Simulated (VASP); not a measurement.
# Molecules on zinc-blende GaP(110), part 3 of 3

Do small molecules bind whole or split on this face, and how strongly? Model: zinc-blende GaP(110), 2 x 1, eight layers.

VASP 6.6.1, plane waves and PAW; the level of theory is named at each step.

So far: Set-up; Relax the state, PBE; Potential of the state, PBE; Free molecule: CH3OH, PBE.

### Step 7. Other level, r2SCAN+rVV10

The geometry is held, and the energy is taken at another level.

Level: r2SCAN with rVV10; plane waves and PAW (Ga_d, P, O, H, C).

System, named by how it was started: CH3OH split on zinc-blende GaP(110), 2 x 1, eight layers. The cell holds 38 atoms: 16 Ga, 16 P, 1 O, 4 H and 1 C. Its edges and angles: a = 7.771 Å, b = 5.495 Å, c = 31.396 Å, α = 90.0°, β = 90.0°, γ = 90.0°. It derives from GaP. Vacuum lies along c.

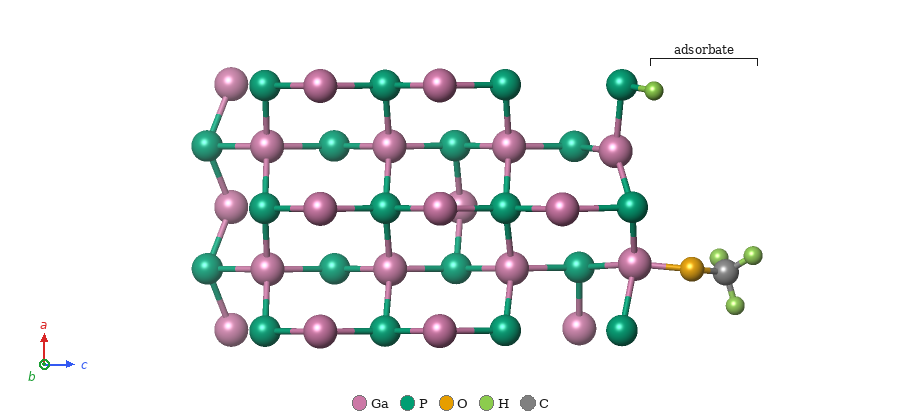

The cell at the end of this step (gallium pink, phosphorus teal, oxygen orange, hydrogen green, carbon grey). Some periodic images of atoms are drawn too.

INCAR

```
SYSTEM = Ga16P16H4CO
PREC = Normal
ENCUT = 400
EDIFF = 1E-05
NELM = 120
ISMEAR = 0
SIGMA = 0.05
LREAL = Auto
ALGO = Normal
METAGGA = R2SCAN
LUSE_VDW = .TRUE.
IVDW_NL = 2
BPARAM = 11.95
CPARAM = 0.0093
LASPH = .TRUE.
NBANDS = 180
LORBIT = 11
LWAVE = .FALSE.
LCHARG = .FALSE.
NCORE = 4
IDIPOL = 3
LDIPOL = .TRUE.
DIPOL = 0.5 0.5 0.486
ISYM = 0
```

POSCAR

```
Ga16P16H4CO
1.0
    7.7705491530      0.0000000000      0.0000000000
    0.0000000000      5.4946080000      0.0000000000
    0.0000000000      0.0000000000     31.3955258800
Ga P O H C
16 16 1 4 1
Direct
    0.0002076504      0.0598219731      0.2390829821
    0.0007595149      0.9920035485      0.3487949905
    0.0034536152      0.9919525342      0.4700417767
    0.0076746670      0.0077347469      0.5911439695
    0.5000967096      0.0604951605      0.2390424074
    0.5004715225      0.9916362453      0.3487735039
    0.5016444241      0.9929264699      0.4705482003
    0.4997125607      0.9847770350      0.5944190905
    0.2503121645      0.4876007640      0.2847419556
    0.2517804261      0.4904086569      0.4093110658
    0.2551001950      0.4917879773      0.5329022258
    0.2742638922      0.5127810814      0.6578997144
    0.7502607925      0.4877074026      0.2843978206
    0.7513808495      0.4903239352      0.4086355964
    0.7521016701      0.4974246250      0.5300985078
    0.7334024483      0.5567135856      0.6394213063
    0.2501376688      0.2679103489      0.2191745739
    0.2506233089      0.2417636972      0.3477411019
    0.2524742694      0.2419941039      0.4710293994
    0.2577314252      0.2495143283      0.5959133284
    0.7501798712      0.2668708907      0.2188677801
    0.7507469773      0.2415123717      0.3473361604
    0.7526268518      0.2401742428      0.4698244632
    0.7502086262      0.2386460238      0.5909823361
    0.0003644171      0.7361279542      0.2873708020
    0.0015611111      0.7384789325      0.4092768607
    0.0046411833      0.7429174982      0.5313050913
    0.0048782682      0.7356328462      0.6495298336
    0.5001736184      0.7361606010      0.2871713969
    0.5017123457      0.7396190121      0.4096053790
    0.5023323507      0.7441570352      0.5315576179
    0.5071416411      0.7880511673      0.6611178002
    0.2526423625      0.4572825650      0.7147829339
    0.9815990884      0.8929473272      0.6853670636
    0.1024738901      0.2367447893      0.7540978247
    0.2955918912      0.0948866902      0.7348157532
    0.3070100567      0.3289384215      0.7741809441
    0.2386065421      0.2689095094      0.7451387270
```

KPOINTS

```
Automatic mesh
0
Monkhorst-Pack
2 2 1
0 0 0
```

PAW data sets: Ga_d, P, O, H and C (PBE family, release 64).

The run is started by

```console
> mpirun -np 4 vasp_std
```

The program printed:

```text
[banner, memory and clock lines left out]
running    4 mpi-ranks, on    1 nodes
[...]
|                                                                             |
|               ----> ADVICE to this user running VASP <----                  |
|                                                                             |
|     You have switched on vdW-DFT.                                           |
|     This routine was written and supplied by Jiri Klimes. We recommend      |
|     that you carefully read and cite the following publications:            |
|       J. Klimes, D.R. Bowler, A. Michelides                                 |
|          J. Phys.: Cond Matt. 22 022201 (2010)                              |
|       J. Klimes, D.R. Bowler, A. Michelides                                 |
|          Phys. Rev. B. 83, 195131 (2011)                                    |
|     and references therein.                                                 |
|                                                                             |

[...]
DAV:  19    -0.362030128104E+03   -0.51195E-03   -0.23082E-04   704   0.496E-02    0.926E-03
Total rVV10 correction in eV:      9.4659117   336.2374099
DAV:  20    -0.362030403498E+03   -0.27539E-03   -0.73336E-05   680   0.265E-02    0.996E-03
Total rVV10 correction in eV:      9.4658806   336.2374182
DAV:  21    -0.362030578333E+03   -0.17484E-03   -0.31913E-05   632   0.217E-02    0.431E-03
Total rVV10 correction in eV:      9.4656741   336.2374541
DAV:  22    -0.362030687073E+03   -0.10874E-03   -0.27858E-05   632   0.215E-02    0.783E-03
Total rVV10 correction in eV:      9.4655623   336.2374879
DAV:  23    -0.362030819086E+03   -0.13201E-03   -0.10181E-05   584   0.118E-02    0.296E-03
Total rVV10 correction in eV:      9.4655148   336.2375075
DAV:  24    -0.362030909485E+03   -0.90399E-04   -0.15917E-05   600   0.130E-02    0.655E-03
Total rVV10 correction in eV:      9.4654701   336.2375122
DAV:  25    -0.362030963179E+03   -0.53694E-04   -0.51706E-06   504   0.951E-03    0.457E-03
Total rVV10 correction in eV:      9.4654522   336.2375047
DAV:  26    -0.362030968511E+03   -0.53320E-05   -0.62624E-06   544   0.778E-03
Total rVV10 correction in eV:      9.4654381   336.2375050
Total rVV10 correction in eV:      9.4654459   336.2375037
   1 F= -.36203097E+03 E0= -.36203097E+03  d E =-.427658E-13
```

Elapsed: 9.8 min, on 4 MPI ranks of Intel Xeon Platinum 8488C (Sapphire Rapids), shared host; peak memory 1.8 GiB.

OUTCAR, selected parts (step 7):

```text
  Total      -17.0499551    -10.5052987     -6.9377104      0.1827510     -1.9436442     -0.2695414
  in kB      -20.3787544    -12.5563323     -8.2922151      0.2184310     -2.3231174     -0.3221661
  external PRESSURE =     -13.7424339 kB  Pullay stress =       0.0000000 kB

 POSITION                                       TOTAL-FORCE (eV/Angst)
 -----------------------------------------------------------------------------------
      0.00161      0.32870      7.50614        -0.002143      0.036388     -0.052907
      0.00590      5.45067     10.95060        -0.010987     -0.034723      0.008836
      0.02684      5.45039     14.75721        -0.014788      0.005291     -0.014557
      0.05964      0.04250     18.55928         0.026160     -0.052192      0.034162
      3.88603      0.33240      7.50486         0.001518      0.030399     -0.051121
      3.88894      5.44865     10.94993         0.003908     -0.040430      0.016487
      3.89805      5.45574     14.77311        -0.028631      0.026732     -0.004316
      3.88304      5.41096     18.66210         0.039384      0.037699      0.042684
      1.94506      2.67918      8.93962        -0.003572      0.021461     -0.093263
      1.95647      2.69460     12.85054        -0.015533      0.053505      0.009710
      1.98227      2.70218     16.73075        -0.015125      0.021369      0.025634
      2.13118      2.81753     20.65511        -0.052961      0.055110      0.226700
      5.82994      2.67976      8.92882         0.002449      0.022060     -0.085502
      5.83864      2.69414     12.82933        -0.018491      0.031029      0.037974
[...]
-----------------------------------------------------------------------------------
    total drift:                               -0.051263     -0.067704      0.019097

  FREE ENERGIE OF THE ION-ELECTRON SYSTEM (eV)
  ---------------------------------------------------
  free  energy   TOTEN  =      -362.0309685112 eV

  energy  without entropy=     -362.0309685112  energy(sigma->0) =     -362.03096851

[... 2 parts as in an earlier step ...]

[... 1 further part left out ...]
[key lines of the parts left out:]
E-fermi :  -0.6493
```

This run gave:

- energy(sigma→0) of the program: -362.0310 eV

### Step 8. The whole series

The other members went through these steps as far as the tables show, with one cutoff; 30 runs are not shown, of which 12 ended short or failed. The session took 66 core hours (wall time by ranks) on a shared machine.

Adsorption energy against the free molecule; static energies, no zero-point or thermal terms; gaps and levels are left out, since the shifted mesh misses the zone centre.

```tsv
state	from state	gas taken up (+) or given off (-)	energy, PBE+D3(BJ) (eV)
clean			
H2O, whole	clean	+1 H2O	-0.83
H2O, split	clean	+1 H2O	-0.82
HF, whole	clean	+1 HF	-0.28
HF, split	clean	+1 HF	-1.23
NH3, split	clean	+1 NH3	-0.45
CH3OH, split	clean	+1 CH3OH	-0.46
```

A blank entry does not apply, was not run or did not finish.

```tsv
state	nearest pair between the added atoms and the rest	its distance (Å)	residual force where the relaxation ended short (eV/Å)
clean			
H2O, whole	O-Ga	2.19	
H2O, split	H-P	1.42	
HF, whole	H-P	2.31	
HF, split	H-P	1.42	
NH3, split	H-P	1.43	0.08
CH3OH, split	H-P	1.43	0.09
```

### Step 9. What came out

```
H2O, whole   : binding -0.83 eV
H2O, split   : binding -0.82 eV
HF, whole    : binding -0.28 eV
HF, split    : binding -1.23 eV
NH3, split   : binding -0.45 eV
CH3OH, split : binding -0.46 eV
```

In words: At PBE+D3(BJ), taking the lower tabled end of each molecule, HF binds most strongly (-1.23 eV) and, of those with both ends, H2O least (-0.83 eV). The split start ends lower for HF. For H2O both starts end within 0.05 eV of each other. The names give the start; a molecule may split or join in the relaxation. Begun but not finished, and so missing from tables and rankings: NH3, whole, CH3OH, whole, H2S, whole and H2S, split. Relaxations that ended short were kept, and marked by their residual force, under a picked 0.12 eV/Å. Energies that differ by a few hundredths of an eV are ties at this force threshold. One start was relaxed for each state, in a small cell at high coverage; entropy of the gases, which favours steps that give off gas, is left out.

[Lines on the potential files, build, host, timing and source positions are cut from VASP's logs without a mark.]

[Logs are printed without paths, hosts, clocks, repeated set-up lines and the standing remarks that a program may print on its own settings, such as how far it seeks lower states.]

[Hosts, paths, dates, database ids (printed as entryN), source tags and the programs' standing remarks are cut or masked in the printed files.]

[In band tables of VASP the shares of atoms and orbitals are scaled to a sum of 1 inside the atoms' spheres.]
